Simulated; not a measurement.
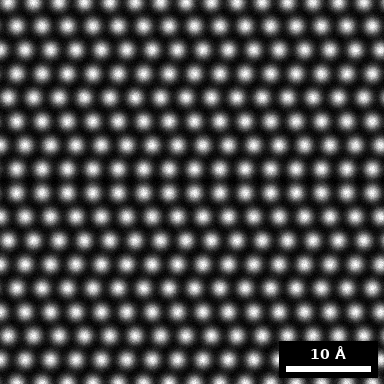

iDPC-like image of Cm (P6_3/mmc, No. 194) along [100]. Simulated as the projected potential of neutral atoms (B = 0.5 Å²) blurred by a 1.30 Å probe, the thin-sample limit of integrated differential phase contrast. Shot noise was added.

One planar defect was built into the perfect crystal by geometry alone, without relaxation. Host structure: the geometry relaxed at fixed volume with DFT PBE, spin-orbit coupling, plane waves, PAW.

> Where does the periodic pattern break, and how?

A planar fault (a stacking fault) runs horizontally about 22 Å below the top edge. The part above it is shifted along the boundary by 2/3 of the 3.04 Å repeat of the rows (2.0 Å to the right, the same as 1.0 Å to the left); both parts keep the same orientation.

A run of the PBE fixed-volume relaxation with spin-orbit coupling behind this needed 1.7 min (wall time) on 8 threads of Intel Xeon Platinum 8259CL (Skylake/Cascade Lake). Shared host; development build.
